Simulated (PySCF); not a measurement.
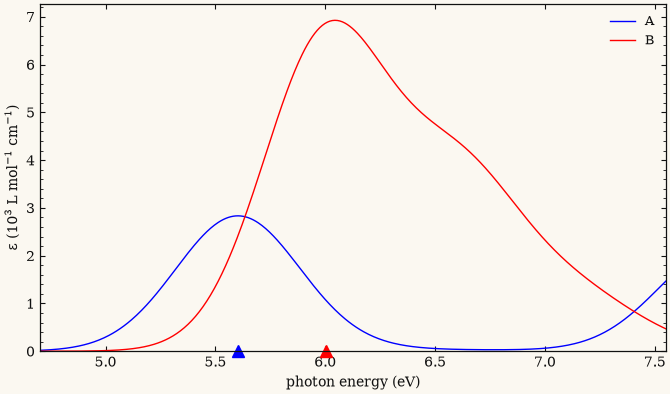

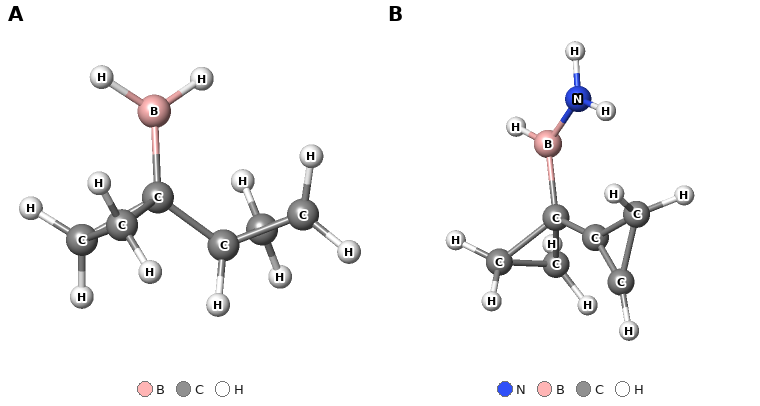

Related molecules: A is C₆H₁₁B, SMILES BC1(C2CC2)CC1; B is C₆H₁₀BN, SMILES NBC1(C2=CC2)CC1. Vertical TDDFT absorption, CAM-B3LYP/def2-SVPD, PySCF, at a GFN2-xTB geometry (no frequency check); Gaussians of 1/e half-width 0.40 eV, triangles mark S1, and the range ends where the computed states of one molecule run out.

### How does the lowest singlet move?

A: 5.60 eV (f = 0.070, mainly HOMO → LUMO (98 %)); B: 6.00 eV (f = 0.161, mainly HOMO → LUMO+1 (64 %)). From A to B it shifts 0.40 eV to the blue; the leading orbital pair differs.

### And the brightest state of each within the range drawn?

A: S1 at 5.60 eV, f = 0.07; B: S1 at 6.00 eV, f = 0.16.

Limits of at least one run: core orbitals are frozen in the response; one conformer of a flexible molecule; the tight-binding geometry is rougher than a DFT one and adds to the error.

Of two timed runs behind this (TDDFT CAM-B3LYP/def2-SVPD; inputs of 18 atoms), the shorter took 89 s of wall time and the longer 2 min, on one thread of Arm Neoverse N1. The hosts were shared, so the times are rough.
